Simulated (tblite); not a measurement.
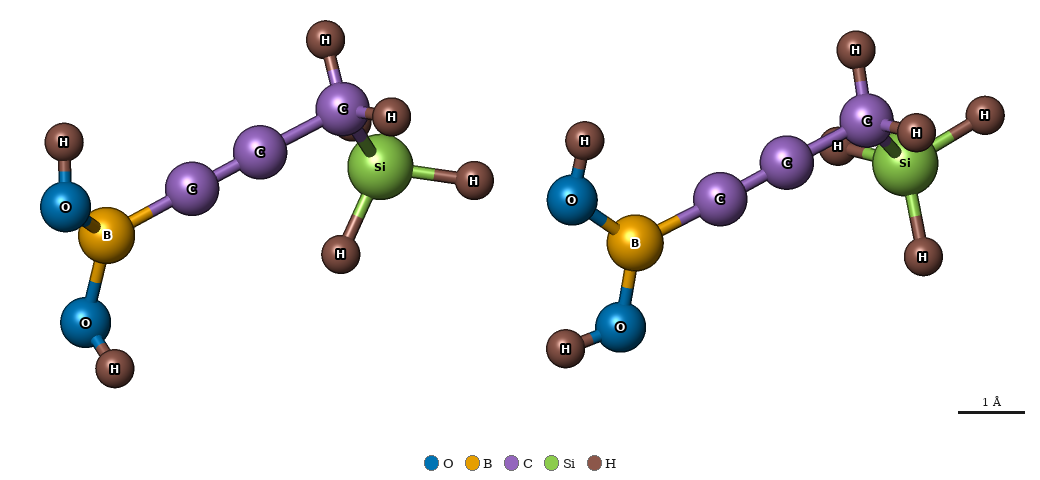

Two geometries of C₃H₇BO₂Si, drawn at one scale. One is the start of a relaxation, the other its converged end. The picture is a ball-and-stick view, seen at a tilt.

Level of theory: GFN2-xTB geometry optimisation, gas phase (tblite). 

Question: Which geometry has the lower energy?

Answer: The right one is the relaxed one. The largest move after the best rigid fit is that of an H atom, 1.11 Å. By element the largest moves are H 1.11 Å, O 0.46 Å, B 0.24 Å, C 0.22 Å, Si 0.13 Å. Among the contacts that change: B–O 1.489 → 1.369 Å, B–O 1.470 → 1.351 Å, H–O 1.015 → 0.958 Å, C–C 1.482 → 1.440 Å. Bond angles that change, for instance: B–O–H 108.2° → 115.9°, O–B–C 115.1° → 122.5°, H–C–H 113.4° → 107.4°. Among other motions, groups turn about B–O by about 85°, C–Si by about 40°, B–O by about 35°. Over 123 geometry steps the energy falls by 1.378 eV.

Run time: the GFN2-xTB geometry optimisation behind this (14 atoms in its input) took 2.4 s of wall time on one thread of Intel Xeon at 2.5 GHz, with a peak memory of 0.18 GiB. The host was shared with other jobs.
